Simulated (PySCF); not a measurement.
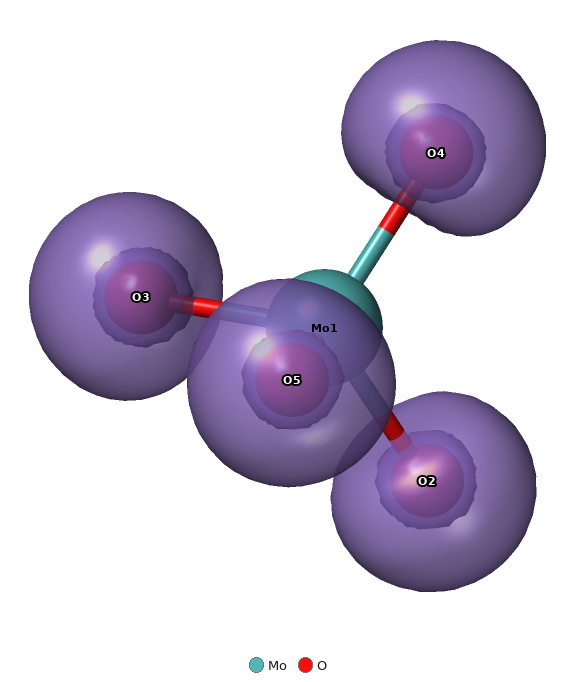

Figure. MoO$_{4}$ (SMILES [O]=[Mo-2](=[O])(=[O])=[O]) (charge −2). Isosurface of the electron localisation function at 0.75 (purple), seen at an oblique angle. Only the valence region is drawn (cores and ρ < 0.01 e/Å³ removed).

Geometry: PBE0-D3(BJ)/def2-SVP.

Theory: KT2/pcJ-1 Mo:dyall-v2z, SCF density, gas phase, X2C in PySCF.

```xyz
5

Mo    0.0146   -0.0221   -0.0125
O     0.0273   -0.0409    1.7533
O     1.6754   -0.0433   -0.6121
O    -0.7979    1.4403   -0.5800
O    -0.8447   -1.4445   -0.6108
```

> Where are the electrons localised?

The ELF exceeds this value in four regions wrapped around O (the valence shell of each). Along the contacts the grid gives the following. Mo–O (1.77 Å): the ELF peaks at about 0.80 in the valence shell of O, 0.5 Å from its nucleus, and drops to about 0.35 between the two atoms.

Cost: the KT2/pcJ-1 Mo:dyall-v2z NMR shielding run behind this (5 atoms in its input) took 56 s of wall time on one thread of AMD EPYC 7R43, with a peak memory of 0.98 GiB. The host was shared with other jobs.
